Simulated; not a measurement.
# Al4W: a trial structure relaxed, part 2 of 3

The task: take a trial cell of Al4W to zero force and stress.

DFT PBE, scalar-relativistic, plane waves, PAW. The steps go on from the part before.

### 4 Final relaxation

The end of the coarse run is made exact in the group found at a tolerance of 0.06 Å and reduced to its primitive cell.

Input file input.yaml:

```yaml
crystal:
  lattice:
    - [-2.4376508011, 2.4376508011, 4.2552377995]
    - [2.4376508011, -2.4376508011, 4.2552377995]
    - [2.4376508011, 2.4376508011, -4.2552377995]
  atoms:
    - { symbol: Al, position: [0.801161186, 0.801161186, 0.0] }
    - { symbol: Al, position: [0.198838814, 0.198838814, 0.0] }
    - { symbol: Al, position: [0.5, 0.0, 0.5] }
    - { symbol: Al, position: [0.0, 0.5, 0.5] }
    - { symbol: W, position: [0.5, 0.5, 0.0] }
basis:
  ecutwfc: 420
kpoints:
  mp_grid: { grid: [12, 12, 12] }
hamiltonian:
  xc: pbe
scf:
  occupations: { method: gaussian, width: 0.1 }
output:
  forces: true
  stress: true
  eigenvalues: true
  write_density: true
  write_potential: true
  elf: true
  volumetric_format: npy
relax:
  adjacent_minimum: "off"
  f_tol: 0.01
  max_steps: 80
  cell: { stress_tol: 0.05 }
```

Launch:

```console
> dft run input.yaml --threads 1 --pin off --max-ram 2560MiB --backend cpu --events-out ev --progress --plain --runs-dir out
```

Log:

```text
Warning: RAYON_NUM_THREADS=1 ignored (pool sized by the plan → 1); use --threads N
Engine: dft, aarch64-unknown-linux-gnu
Pseudopotentials: kind: paw
Pseudopotential: Al, paw, valence charge 3, recommended cutoff 420 eV (normal), Al.paw
Pseudopotential: W, paw, valence charge 14, recommended cutoff 420 eV (normal), W.paw
Functional definition: PBE
  parameter kappa = 0.804
  parameter beta = 0.06672455060314922
  exchange = pbe_x(kappa = kappa, mu = beta*pi^2/3)
  correlation = pbe_c(beta = beta)
Crystal: 5 atoms, lattice volume = 101.141 Å³
Basis set: ecut = 420 eV, 1971 PW (Γ), exchange–correlation on 80×80×80 points (8 copies of the dense FFT grid, shifted against one another)
Bands: 18, of which v1, the nominal top of the filled ones, is band 13 counted from 1 (12 counted from 0)
Symmetry: 16 space group operations
Space group: I4/mmm (ITA 139), of the structure as read, at distance tolerance 4.7e-5 Å
k-points: 163 of 1728
Non-local potential: Al, projectors of the file, l = 0: 2, l = 1: 2, l = 2: 1
Non-local potential: W, projectors of the file, l = 0: 3, l = 1: 2, l = 2: 2, l = 3: 1
PAW form: soft (Blöchl's): semilocal exchange-correlation on the pseudo side does not see the compensation charge
PAW one-centre angular grid: Al, 110 points (default); XC on 64 Gauss nodes
PAW one-centre angular grid: W, 590 points (default); XC on 64 Gauss nodes
Initial density: superposition of atomic densities (neutral atoms: chi_scale 0, normalization atom), corrected by the library's trained network
Initial wavefunctions: pseudopotential atomic-orbital guess
Functional: x = pbe(κ = 0.804, μ = 0.2195149727645171), c = pbe(β = 0.06672455060314922)
SCF iter   1: F=—  HF=-12531.540415 eV  |F-HF|=—  |Δ(HF+E_count)|=         —  Δρ=4.51e-3  dr2=3.37e-2  ethr=1.77e-3  ⟨swp⟩=6.1  Hψ=16346  notcnv=0
preconditioner: auto → Kerker (q_TF=auto, 2.176 Å⁻¹)  [metal: Δε(μ)=0.000 eV  Ē_g=5.117 eV  σ=0.100 eV  W_gap=0.00  n_scr=14 (ndim 8)  ℏωp=15.7 eV  f_vac=0.000  D(μ)=2.40/eV (n_scr^D=14)]
SCF iter   2: F=—  HF=-12531.536112 eV  |F-HF|=—  |Δ(HF+E_count)|=   4.30e-3  Δρ=2.19e-3  dr2=5.55e-3  ethr=1.30e-4  ⟨swp⟩=1.1  Hψ=4260  notcnv=0  defer=1
SCF iter   3: F=—  HF=-12531.535370 eV  |F-HF|=—  |Δ(HF+E_count)|=   7.43e-4  Δρ=9.87e-4  dr2=1.62e-3  ethr=2.14e-5  ⟨swp⟩=2.3  Hψ=4231  notcnv=0  defer=1
SCF iter   4: F=—  HF=-12531.535151 eV  |F-HF|=—  |Δ(HF+E_count)|=   2.19e-4  Δρ=1.85e-4  dr2=4.21e-5  ethr=6.22e-6  ⟨swp⟩=2.3  Hψ=4217  notcnv=0  defer=1
SCF iter   5: F=—  HF=-12531.535142 eV  |F-HF|=—  |Δ(HF+E_count)|=   9.01e-6  Δρ=2.65e-5  dr2=7.94e-7  ethr=1.62e-7  ⟨swp⟩=2.2  Hψ=4323  notcnv=0  defer=1
SCF iter   6: F=-12531.535142 eV  HF=-12531.535142 eV  |F-HF|=2.32e-9  |Δ(HF+E_count)|=   1.71e-7  Δρ=5.77e-6  dr2=4.61e-8  ethr=3.85e-10  ⟨swp⟩=10.6  Hψ=21425  notcnv=0
SCF 1 converged in 6 iterations: F = -12531.535142 eV  dr2 = 4.61e-8
relax step   1: F+E_penalty+E_count = -12531.53514192 eV  Δ(F+E_penalty+E_count) = +0.000e0 eV  max|allowed force component| = 4.091e-2 eV/Å  Δτ_max = 0.0000 Å  P = -0.116 GPa  Ω = 101.141 Å³  (6 SCF iters, dr2 threshold 1.00e-7 eV, accepted)
Crystal: 5 atoms, lattice volume = 100.674 Å³
Basis set: ecut = 420 eV, 1963 PW (Γ), exchange–correlation on 80×80×80 points (8 copies of the dense FFT grid, shifted against one another)
Initial density: handed on by an earlier stage of this run
Initial wavefunctions: those handed on with the density
iter 1 solved again at ethr=6.63e-6 eV; its pass at ethr=3.10e-3 eV (dr2=1.72e-3 eV) is discarded
SCF iter   1: F=—  HF=-12531.536150 eV  |F-HF|=—  |Δ(HF+E_count)|=         —  Δρ=7.82e-4  dr2=1.81e-3  ethr=6.63e-6  ⟨swp⟩=2.0  Hψ=17274  notcnv=0
preconditioner: auto → Kerker (q_TF=auto, 2.177 Å⁻¹)  [metal: Δε(μ)=0.006 eV  Ē_g=5.115 eV  σ=0.100 eV  W_gap=0.03  n_scr=14 (ndim 8)  ℏωp=15.7 eV  f_vac=0.000  D(μ)=2.67/eV (n_scr^D=14)]
SCF iter   2: F=—  HF=-12531.535942 eV  |F-HF|=—  |Δ(HF+E_count)|=   2.08e-4  Δρ=3.74e-4  dr2=3.56e-4  ethr=6.63e-6  ⟨swp⟩=1.0  Hψ=2938  notcnv=0
SCF iter   3: F=—  HF=-12531.535877 eV  |F-HF|=—  |Δ(HF+E_count)|=   6.48e-5  Δρ=8.74e-5  dr2=1.28e-5  ethr=1.37e-6  ⟨swp⟩=1.1  Hψ=3026  notcnv=0
SCF iter   4: F=—  HF=-12531.535870 eV  |F-HF|=—  |Δ(HF+E_count)|=   7.26e-6  Δρ=1.77e-5  dr2=6.97e-7  ethr=4.92e-8  ⟨swp⟩=2.2  Hψ=4195  notcnv=0
iter 5 did not close the SCF: its close was put off for the readings that it lacked (scf_convergence_deferred on its scf_iter line)
SCF iter   5: F=-12531.535870 eV  HF=-12531.535870 eV  |F-HF|=3.97e-8  |Δ(HF+E_count)|=   9.54e-8  Δρ=4.54e-6  dr2=5.96e-8  ethr=2.68e-9  ⟨swp⟩=2.2  Hψ=4839  notcnv=0
SCF iter   6: F=-12531.535870 eV  HF=-12531.535870 eV  |F-HF|=9.77e-10  |Δ(HF+E_count)|=   5.37e-9  Δρ=9.72e-7  dr2=2.13e-9  ethr=2.29e-10  ⟨swp⟩=5.7  Hψ=16195  notcnv=0
SCF 2 converged in 6 iterations: F = -12531.535870 eV  dr2 = 2.13e-9
relax step   2: F+E_penalty+E_count = -12531.53586992 eV  Δ(F+E_penalty+E_count) = -7.280e-4 eV  max|allowed force component| = 9.986e-3 eV/Å  Δτ_max = 0.0151 Å  P = +0.039 GPa  Ω = 100.674 Å³  energy of the carried Pulay correction = +1.235e-4 eV  (6 SCF iters, dr2 threshold 1.05e-7 eV, accepted)
Initial wavefunctions: pseudopotential atomic-orbital guess (no wavefunctions were taken with the density)
iter 1 solved again at ethr=6.68e-8 eV; its pass at ethr=3.10e-3 eV (dr2=1.74e-5 eV) is discarded
SCF iter   1: F=—  HF=-12531.535751 eV  |F-HF|=—  |Δ(HF+E_count)|=         —  Δρ=6.27e-6  dr2=5.93e-9  ethr=6.68e-8  ⟨swp⟩=3.1  Hψ=23961  notcnv=0
preconditioner: auto → Kerker (q_TF=auto, 2.177 Å⁻¹)  [metal: Δε(μ)=0.006 eV  Ē_g=5.116 eV  σ=0.100 eV  W_gap=0.03  n_scr=14 (ndim 8)  ℏωp=15.7 eV  f_vac=0.000  D(μ)=2.63/eV (n_scr^D=14)]
SCF iter   2: F=—  HF=-12531.535747 eV  |F-HF|=—  |Δ(HF+E_count)|=   3.94e-6  Δρ=3.17e-6  dr2=1.73e-9  ethr=2.28e-11  ⟨swp⟩=2.8  Hψ=5418  notcnv=0
SCF iter   3: F=—  HF=-12531.535747 eV  |F-HF|=—  |Δ(HF+E_count)|=   6.31e-9  Δρ=3.13e-7  dr2=1.03e-10  ethr=6.64e-12  ⟨swp⟩=2.0  Hψ=4439  notcnv=0
iter 4 did not close the SCF: its close was put off for the readings that it lacked (scf_convergence_deferred on its scf_iter line)
SCF iter   4: F=-12531.535747 eV  HF=-12531.535747 eV  |F-HF|=3.64e-12  |Δ(HF+E_count)|=  3.09e-11  Δρ=1.08e-7  dr2=1.80e-11  ethr=1.00e-12  ⟨swp⟩=1.0  Hψ=2934  notcnv=0
iter 5 did not close the SCF: its close was put off for the readings that it lacked (scf_convergence_deferred on its scf_iter line)
SCF iter   5: F=-12531.535747 eV  HF=-12531.535747 eV  |F-HF|=5.46e-12  |Δ(HF+E_count)|=    0.00e0  Δρ=1.69e-8  dr2=1.27e-13  ethr=1.00e-12  ⟨swp⟩=1.0  Hψ=2934  notcnv=0
iter 6 did not close the SCF: its close was put off for the readings that it lacked (scf_convergence_deferred on its scf_iter line)
SCF iter   6: F=-12531.535747 eV  HF=-12531.535747 eV  |F-HF|=9.09e-12  |Δ(HF+E_count)|=    0.00e0  Δρ=4.07e-9  dr2=6.48e-15  ethr=1.00e-12  ⟨swp⟩=1.0  Hψ=2934  notcnv=0
iter 7 did not close the SCF: its close was put off for the readings that it lacked (scf_convergence_deferred on its scf_iter line)
SCF iter   7: F=-12531.535747 eV  HF=-12531.535747 eV  |F-HF|=5.46e-12  |Δ(HF+E_count)|=  1.09e-11  Δρ=7.96e-10  dr2=5.36e-16  ethr=1.00e-12  ⟨swp⟩=1.0  Hψ=2934  notcnv=0
SCF iter   8: F=-12531.535747 eV  HF=-12531.535747 eV  |F-HF|=1.82e-12  |Δ(HF+E_count)|=  5.46e-12  Δρ=1.45e-10  dr2=2.75e-17  ethr=1.00e-12  ⟨swp⟩=2.0  Hψ=7786  notcnv=0
SCF 3 converged in 8 iterations: F = -12531.535747 eV  dr2 = 2.75e-17
relax step   3: F+E_penalty+E_count = -12531.53574740 eV  Δ(F+E_penalty+E_count) = +1.225e-4 eV  max|allowed force component| = 1.001e-2 eV/Å  Δτ_max = 0.0000 Å  P = +0.037 GPa  Ω = 100.674 Å³  stress off target by 4.31e-2 GPa  SCF on the basis re-selected at this cell (its energy is not comparable with the rows above)  (8 SCF iters)
basis re-selected at this cell: Δ(F+E_penalty+E_count) = +1.225e-4 eV, ΔP = -0.002 GPa vs the last step (what re-selecting the basis moved, of the pressure what is left beyond the Pulay correction that the steps carried, after the strain that the cell walked since its last selection, with what the two solves' SCF thresholds leave and, on support functions, any second-order correction that the steps lacked; it is no measure of the basis error at this ecutwfc). This SCF's stress stands 4.31e-2 GPa from its target on what of the cell is left free (relax.cell.stress_tol is 5.00e-2 GPa) and its largest allowed force component is 1.00e-2 eV/Å (relax.f_tol is 1.00e-2 eV/Å): not within both, so this SCF does not close the relaxation
iter 1 solved again at ethr=4.97e-7 eV; its pass at ethr=3.10e-3 eV (dr2=1.29e-4 eV) is discarded
SCF iter   1: F=—  HF=-12531.535777 eV  |F-HF|=—  |Δ(HF+E_count)|=         —  Δρ=2.01e-4  dr2=1.30e-4  ethr=4.97e-7  ⟨swp⟩=1.0  Hψ=14494  notcnv=0
preconditioner: auto → Kerker (q_TF=auto, 2.177 Å⁻¹)  [metal: Δε(μ)=0.003 eV  Ē_g=5.117 eV  σ=0.100 eV  W_gap=0.02  n_scr=14 (ndim 8)  ℏωp=15.7 eV  f_vac=0.000  D(μ)=2.61/eV (n_scr^D=14)]
SCF iter   2: F=—  HF=-12531.535762 eV  |F-HF|=—  |Δ(HF+E_count)|=   1.50e-5  Δρ=9.19e-5  dr2=2.68e-5  ethr=4.97e-7  ⟨swp⟩=1.0  Hψ=2935  notcnv=0
SCF iter   3: F=—  HF=-12531.535753 eV  |F-HF|=—  |Δ(HF+E_count)|=   8.33e-6  Δρ=1.39e-5  dr2=1.76e-7  ethr=1.03e-7  ⟨swp⟩=2.1  Hψ=3724  notcnv=0
SCF iter   4: F=—  HF=-12531.535753 eV  |F-HF|=—  |Δ(HF+E_count)|=   5.83e-7  Δρ=2.07e-6  dr2=5.01e-9  ethr=6.79e-10  ⟨swp⟩=2.5  Hψ=4972  notcnv=0
iter 5 did not close the SCF: its close was put off for the readings that it lacked (scf_convergence_deferred on its scf_iter line)
SCF iter   5: F=-12531.535753 eV  HF=-12531.535753 eV  |F-HF|=2.71e-10  |Δ(HF+E_count)|=  9.30e-10  Δρ=4.18e-7  dr2=3.78e-10  ethr=1.93e-11  ⟨swp⟩=2.4  Hψ=5033  notcnv=0
SCF iter   6: F=-12531.535753 eV  HF=-12531.535753 eV  |F-HF|=5.46e-12  |Δ(HF+E_count)|=  5.82e-11  Δρ=8.06e-8  dr2=1.16e-11  ethr=1.45e-12  ⟨swp⟩=4.3  Hψ=13651  notcnv=0
SCF 4 converged in 6 iterations: F = -12531.535753 eV  dr2 = 1.16e-11
relax step   4: F+E_penalty+E_count = -12531.53575280 eV  Δ(F+E_penalty+E_count) = -5.398e-6 eV  max|allowed force component| = 7.829e-3 eV/Å  Δτ_max = 0.0025 Å  P = +0.067 GPa  Ω = 100.674 Å³  (6 SCF iters, accepted)
Crystal: 5 atoms, lattice volume = 100.779 Å³
iter 1 solved again at ethr=7.52e-8 eV; its pass at ethr=3.10e-3 eV (dr2=1.96e-5 eV) is discarded
SCF iter   1: F=—  HF=-12531.535773 eV  |F-HF|=—  |Δ(HF+E_count)|=         —  Δρ=1.06e-4  dr2=2.31e-5  ethr=7.52e-8  ⟨swp⟩=2.0  Hψ=16734  notcnv=0
preconditioner: auto → Kerker (q_TF=auto, 2.177 Å⁻¹)  [metal: Δε(μ)=0.003 eV  Ē_g=5.114 eV  σ=0.100 eV  W_gap=0.02  n_scr=14 (ndim 8)  ℏωp=15.7 eV  f_vac=0.000  D(μ)=2.62/eV (n_scr^D=14)]
SCF iter   2: F=—  HF=-12531.535764 eV  |F-HF|=—  |Δ(HF+E_count)|=   8.12e-6  Δρ=4.97e-5  dr2=4.89e-6  ethr=7.52e-8  ⟨swp⟩=1.1  Hψ=3035  notcnv=0
SCF iter   3: F=—  HF=-12531.535763 eV  |F-HF|=—  |Δ(HF+E_count)|=   1.32e-6  Δρ=9.17e-6  dr2=1.47e-7  ethr=1.88e-8  ⟨swp⟩=1.8  Hψ=3590  notcnv=0
iter 4 did not close the SCF: its close was put off for the readings that it lacked (scf_convergence_deferred on its scf_iter line)
SCF iter   4: F=-12531.535763 eV  HF=-12531.535763 eV  |F-HF|=5.31e-9  |Δ(HF+E_count)|=   3.59e-8  Δρ=2.20e-6  dr2=9.33e-9  ethr=5.65e-10  ⟨swp⟩=2.2  Hψ=4090  notcnv=0
iter 5 did not close the SCF: its close was put off for the readings that it lacked (scf_convergence_deferred on its scf_iter line)
SCF iter   5: F=-12531.535763 eV  HF=-12531.535763 eV  |F-HF|=9.82e-11  |Δ(HF+E_count)|=  7.77e-10  Δρ=4.85e-7  dr2=3.79e-10  ethr=3.59e-11  ⟨swp⟩=2.5  Hψ=4359  notcnv=0
SCF iter   6: F=-12531.535763 eV  HF=-12531.535763 eV  |F-HF|=1.46e-11  |Δ(HF+E_count)|=  3.64e-12  Δρ=1.37e-7  dr2=3.25e-11  ethr=1.46e-12  ⟨swp⟩=4.3  Hψ=13921  notcnv=0
SCF 5 converged in 6 iterations: F = -12531.535763 eV  dr2 = 3.25e-11
relax step   5: F+E_penalty+E_count = -12531.53576313 eV  Δ(F+E_penalty+E_count) = -1.033e-5 eV  max|allowed force component| = 3.280e-6 eV/Å  Δτ_max = 0.0006 Å  P = -0.003 GPa  Ω = 100.779 Å³  energy of the carried Pulay correction = -2.836e-5 eV  (6 SCF iters, accepted)
iter 1 solved again at ethr=6.07e-8 eV; its pass at ethr=3.10e-3 eV (dr2=1.58e-5 eV) is discarded
SCF iter   1: F=—  HF=-12531.535797 eV  |F-HF|=—  |Δ(HF+E_count)|=         —  Δρ=1.26e-6  dr2=3.08e-10  ethr=6.07e-8  ⟨swp⟩=3.2  Hψ=24059  notcnv=0
eigensolver tolerance schedule: the retry pair's looser diagonalisation over-reported the residual by 51283.05 of it (diagonalisation noise at an unbounded share of the residual, at the tolerance the schedule requests for it); recorded, not acted on — ethr = c·dr2/N_el stays at c = 1.0e-1
preconditioner: auto → Kerker (q_TF=auto, 2.177 Å⁻¹)  [metal: Δε(μ)=0.002 eV  Ē_g=5.114 eV  σ=0.100 eV  W_gap=0.01  n_scr=14 (ndim 8)  ℏωp=15.7 eV  f_vac=0.000  D(μ)=2.61/eV (n_scr^D=14)]
SCF iter   2: F=—  HF=-12531.535793 eV  |F-HF|=—  |Δ(HF+E_count)|=   4.09e-6  Δρ=7.90e-7  dr2=9.68e-11  ethr=1.18e-12  ⟨swp⟩=3.6  Hψ=7167  notcnv=0
iter 3 did not close the SCF: its close was put off for the readings that it lacked (scf_convergence_deferred on its scf_iter line)
SCF iter   3: F=-12531.535793 eV  HF=-12531.535793 eV  |F-HF|=2.18e-11  |Δ(HF+E_count)|=  2.98e-10  Δρ=1.64e-7  dr2=6.10e-12  ethr=1.00e-12  ⟨swp⟩=2.0  Hψ=4704  notcnv=0
iter 4 did not close the SCF: its close was put off for the readings that it lacked (scf_convergence_deferred on its scf_iter line)
SCF iter   4: F=-12531.535793 eV  HF=-12531.535793 eV  |F-HF|=7.28e-12  |Δ(HF+E_count)|=  1.46e-11  Δρ=2.78e-8  dr2=9.22e-13  ethr=1.00e-12  ⟨swp⟩=1.0  Hψ=2934  notcnv=0
iter 5 did not close the SCF: its close was put off for the readings that it lacked (scf_convergence_deferred on its scf_iter line)
SCF iter   5: F=-12531.535793 eV  HF=-12531.535793 eV  |F-HF|=3.64e-12  |Δ(HF+E_count)|=  3.64e-12  Δρ=1.16e-8  dr2=1.05e-13  ethr=1.00e-12  ⟨swp⟩=1.0  Hψ=2934  notcnv=0
iter 6 did not close the SCF: its close was put off for the readings that it lacked (scf_convergence_deferred on its scf_iter line)
SCF iter   6: F=-12531.535793 eV  HF=-12531.535793 eV  |F-HF|=3.64e-12  |Δ(HF+E_count)|=  1.82e-12  Δρ=1.25e-9  dr2=2.40e-15  ethr=1.00e-12  ⟨swp⟩=1.0  Hψ=2934  notcnv=0
SCF iter   7: F=-12531.535793 eV  HF=-12531.535793 eV  |F-HF|=3.64e-12  |Δ(HF+E_count)|=  1.82e-12  Δρ=1.84e-10  dr2=4.62e-17  ethr=1.00e-12  ⟨swp⟩=2.0  Hψ=7985  notcnv=0
SCF 6 converged in 7 iterations: F = -12531.535793 eV  dr2 = 4.62e-17
relax step   6: F+E_penalty+E_count = -12531.53579275 eV  Δ(F+E_penalty+E_count) = -2.962e-5 eV  max|allowed force component| = 1.258e-6 eV/Å  Δτ_max = 0.0000 Å  P = -0.002 GPa  Ω = 100.779 Å³  stress off target by 3.68e-3 GPa  SCF on the basis re-selected at this cell (its energy is not comparable with the rows above)  (7 SCF iters)
basis re-selected at this cell: Δ(F+E_penalty+E_count) = -2.962e-5 eV, ΔP = +0.000 GPa vs the last step (what re-selecting the basis moved, of the pressure what is left beyond the Pulay correction that the steps carried, after the strain that the cell walked since its last selection, with what the two solves' SCF thresholds leave and, on support functions, any second-order correction that the steps lacked; it is no measure of the basis error at this ecutwfc). This SCF's stress stands 3.68e-3 GPa from its target on what of the cell is left free (relax.cell.stress_tol is 5.00e-2 GPa) and its largest allowed force component is 1.26e-6 eV/Å (relax.f_tol is 1.00e-2 eV/Å): within both
SCF converged after 7 iterations
Free energy (F): -12531.535793 eV
Harris-Foulkes:  -12531.535793 eV  (|F-HF|=3.64e-12)
Internal energy: -12531.522722 eV  (E = F + TS)
E sigma→0 (E₀):  -12531.529257 eV
Entropy (-TS):   -0.013071 eV (-2.614 meV/atom)
Fermi energy:    7.534946 eV
--- Per-component energies (eV) ---
  E_band       = -224.561307
  E_kinetic    = 535.423097
  E_local      = -1563.821639  (includes V_loc(G=0)·N_el)
  E_nonlocal   = 46.837208
  E_hartree    = 623.180746
  E_xc         = -421.289950
  E_vxc        = -348.488435  (∫ρ·V_xc dr)
  E_paw        = -10432.826366  (= ΣΔE_a)
  E_vpaw       = -140.872963  (= ΣTr[D̂ρ^β])
  E_aug_tail   = -0.000067  (compensation charges beyond the density's cutoff)
  E_ewald      = -1319.025751
  E_smearing   = -0.013071  (= −TS)
  E_closure    = 0.000000  (closes the sum)
  Σ components = -12531.535793   (vs F -12531.535793, Δ=0.00e0)
--- Forces (eV/Å), atoms counted from 1 ---
  atom   1  Al     0.00000000    -0.00000000    -0.00000126
  atom   2  Al    -0.00000000     0.00000000     0.00000126
  atom   3  Al     0.00000000     0.00000000    -0.00000000
  atom   4  Al     0.00000000    -0.00000000    -0.00000000
  atom   5  W     -0.00000000    -0.00000000    -0.00000000
  max |Σ_I F_I| component: 2.12e-22 eV/Å
--- Stress (GPa, compression-positive) ---
       -0.003678       0.000000      -0.000000
        0.000000      -0.003678       0.000000
       -0.000000       0.000000      -0.000029
  P = ⅓ Tr σ = -0.0025 GPa (-0.025 kbar)
--- Band table (eV; the first three rows and the last of 163) ---
  k-point 0: bands = ["-65.0417", "-29.4642", "-29.4642", "-29.3335", "-1.4002", "3.8881", "4.6787", "5.8729", "5.8729", "6.0166", "6.6478", "6.6478", "6.9136", "7.0555", "7.5198", "8.2823", "10.6561", "10.6561"]
  k-point 1: bands = ["-65.0417", "-29.4646", "-29.4646", "-29.3336", "-1.3056", "3.8495", "4.7225", "5.3511", "5.6365", "5.6475", "6.6350", "6.6931", "6.9151", "7.4620", "8.1813", "8.6128", "9.9453", "10.4171"]
  k-point 2: bands = ["-65.0416", "-29.4657", "-29.4656", "-29.3336", "-1.0243", "3.7611", "4.6130", "4.8730", "4.8978", "5.1709", "6.7116", "6.7429", "7.2408", "7.4694", "8.8098", "9.2957", "9.8491", "10.2400"]
  k-point 162: bands = ["-65.0417", "-29.4644", "-29.4644", "-29.3340", "0.0252", "1.5128", "3.3722", "4.2313", "5.1879", "5.1879", "7.1308", "7.4463", "7.4681", "7.4681", "10.2289", "11.8411", "11.8411", "11.8662"]
--- Relaxed structure (4 steps of the walk, 4 accepted, 2 SCFs on fresh bases) ---
  F+E_penalty+E_count = -12531.53579275 eV   max|allowed force component| = 1.258e-6 eV/Å   (the final SCF, on the basis selected at the relaxed cell)
  cell:  # Å, volume = 100.7789 Å³
    - [-2.4376484416583226, 2.4376484416583226, 4.240017708117854]
    - [2.4376484416583226, -2.4376484416583226, 4.240017708117854]
    - [2.4376484416583226, 2.4376484416583226, -4.240017708117854]
  atoms:
    - { symbol: Al, position: [0.8025792420655927, 0.8025792420655927, -5.520411338858176e-35] }
    - { symbol: Al, position: [0.1974207579344073, 0.1974207579344073, -3.3243419354756516e-35] }
    - { symbol: Al, position: [0.5, -1.019169525719948e-20, 0.5] }
    - { symbol: Al, position: [-1.0191695257199438e-20, 0.5, 0.5] }
    - { symbol: W, position: [0.49999999999999994, 0.49999999999999994, 2.305616221888928e-35] }
```

Run time: 94 s. Hardware: 1 thread of Arm Neoverse V2, shared host; peak memory 0.56 GiB.

Relaxation path:

```
step  E - E(step 1) (eV/cell)  largest force component (eV/Å)  pressure (GPa)  volume (Å³)
   1                   0.0000                          0.0409           -0.12       101.14
   2                  -0.0007                          0.0100            0.04       100.67
   3                  -0.0006                          0.0100            0.04       100.67
   4                  -0.0006                          0.0078            0.07       100.67
   5                  -0.0006                          0.0000            0.00       100.78
   6                  -0.0007                          0.0000            0.00       100.78
```

Step 1 is the start. Steps 3, 6 each repeat the geometry before them on a plane-wave basis chosen anew, so the energy can jump there without any move.

Lengths and angles in the start's conventional setting:

|  | before | after | change |
| --- | --- | --- | --- |
| a (Å) | 4.875 | 4.875 | 0.0 % |
| b (Å) | 4.875 | 4.875 | 0.0 % |
| c (Å) | 8.510 | 8.480 | -0.4 % |
| volume (Å³/atom) | 20.23 | 20.16 | -0.4 % |
| shortest distance (Å) | 2.438 | 2.438 | 0.0 % |
| space group (0.01 Å) | I4/mmm | I4/mmm | same |

The run keeps the 16 symmetry operations of the start, so it could not have lowered the symmetry.

The maps below are laid out on this run's own conventional cell (a, b, c = 4.875, 4.875, 8.480 Å).

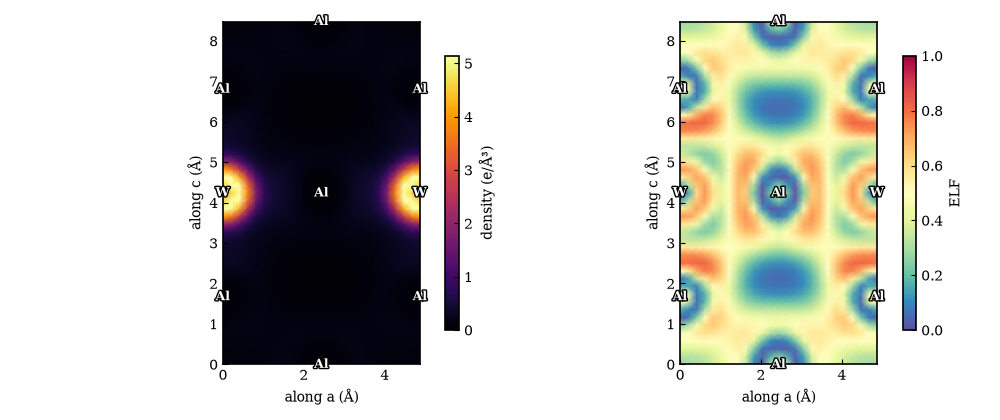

Density (left) and ELF (right) in a lattice plane of the grid's cell (edges 4.88 and 8.48 Å, at 0.000 of the third edge), which holds Al and W. Only atoms in the plane are labelled. Both are smooth fields of the valence electrons: close to the nuclei they are not physical.

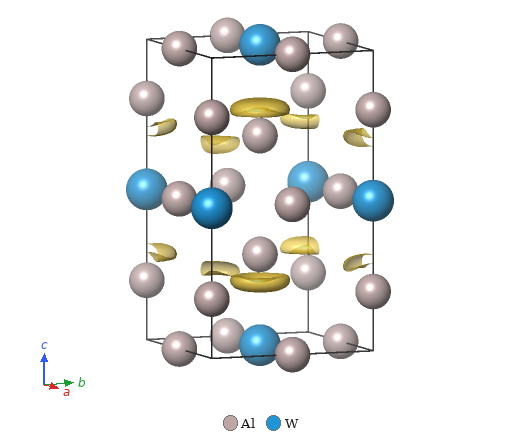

Surface of ELF = 0.75, drawn in one cell.

The highest ELF values outside the cores: 0.81 beside Al, off the lines to its neighbours, 0.9 Å from Al; 0.81 on the Al–W line, 0.9 Å from Al.

(Continued in part 3 of 3.)
